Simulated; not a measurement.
## KMgCO3F (built on the sites of a database entry of KCdCO3F), mode at q = (0, 0, -0.5) of 268.2i cm⁻¹, pattern of space group no. 188: energy from the parent against largest atomic shift, fitted and tested on a withheld row

System: KMgCO3F (built on the sites of a database entry of KCdCO3F), mode at q = (0, 0, -0.5) of 268.2i cm⁻¹, pattern of space group no. 188, 2 K, 2 Mg, 2 C, 6 O and 2 F in the cell. Cell as run: a = 4.985, b = 4.985, c = 8.053 Å, angles 90.0, 90.0, 60.0°, 14 atoms. From the study “KMgCO3F (built on the sites of a database entry of KCdCO3F): a soft mode frozen in”.

Method: DFT PBEsol, scalar-relativistic, plane waves, norm-conserving pseudopotentials. Settings shared by all rows: cutoff 1142.88 eV. Of the 2 patterns followed to their end from this parent, this one reaches the lowest energy. Another end point lies within 1 meV/atom; how such a difference moves with mesh and cutoff was not tested. Each path keeps the symmetry of its pattern, so a lower phase may lie along a pattern not tried. The starting cell was built on a prototype and not taken from a measurement, so the phase need not exist.

Results; the value marked ? is withheld:

```tsv
largest atomic shift (Å)	energy from the parent (meV/atom)
0	0.0
0.04	-1.4
0.08	-5.6
0.14	-15.9
0.22	-33.0
0.32	?
0.45	-25.7
0.6	113.7
```

**Question.** What energy from the parent should the row at largest atomic shift = 0.32 Å hold? Fit a suitable law to the other rows.

**Law.** Measured from the parent, where it is zero, the energy is expanded in even powers of the amplitude, as for a mode whose two signs are alike. In symbols, E = c2 u² + c4 u⁴ + c6 u⁶, with energy from the parent in meV/atom.

**Fit.** Least squares on 6 rows gives c2 = -884.623, c4 = 4265.81 and c6 = -2586.73.

```tsv
largest atomic shift (Å)	computed	fit	computed − fit
0.04	-1.4	-1.40	0.00
0.08	-5.6	-5.49	-0.11
0.14	-15.9	-15.72	-0.18
0.22	-33.0	-33.12	0.12
0.45	-25.7	-25.69	-0.01
0.6	113.7	113.70	0.00
```

The quadratic term is negative, so the parent is unstable along this mode; the fit's minimum lies at u = 0.34 Å, 49.3 meV/atom down.

**Prediction.** At largest atomic shift = 0.32 Å the law predicts -48.63 meV/atom. The computed value is -47.7 meV/atom, 0.93 above the prediction (1.9 % of it). The row lies between fitted rows, so this is an interpolation. The miss is 9.4 times the rms residual of the fit, 0.10.

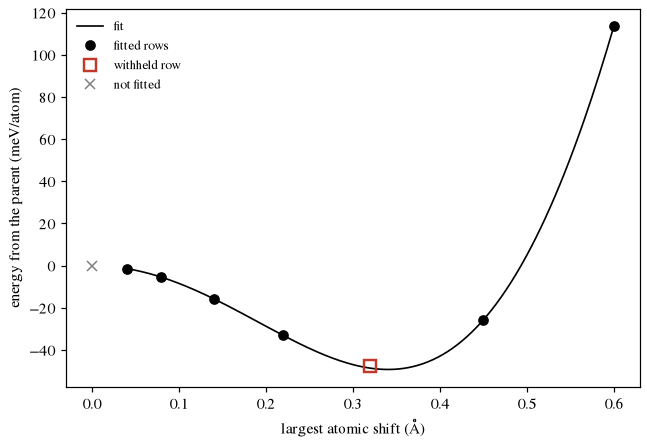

The rows, the fitted law and the withheld row.

Measured cost of this study's runs, whether or not they are used above (PBEsol, KMgCO3F, cutoff 1142.9 eV), all on 8 threads of Arm Neoverse V2, shared host:

| run | atoms | k-mesh | q-mesh | runs | wall time |
| --- | --- | --- | --- | --- | --- |
| SCF | 7 | 6×6×4 | – | 1 | 3.2 s |
| cell relaxation | 7 | 6×6×4 | – | 1 | 20 s |
| cell relaxation | 7 | 6×6×6 | – | 1 | 15 s |
| cell relaxation | 7 | 6×6×8 | – | 1 | 18 s |
| DFPT phonons | 7 | 6×6×8 | – | 1 | 4.4 min |
| DFPT phonons | 7 | 6×6×8 | 1×1×2 | 1 | 3.3 min |
| SCF | 14 | 6×6×4 | – | 8 | 11 s each |

[Logs are printed without paths, hosts, clocks, repeated set-up lines and the standing remarks that a program may print on its own settings, such as how far it seeks lower states.]

[Hosts, paths, dates, database ids (printed as entryN), source tags and the programs' standing remarks are cut or masked in the printed files.]
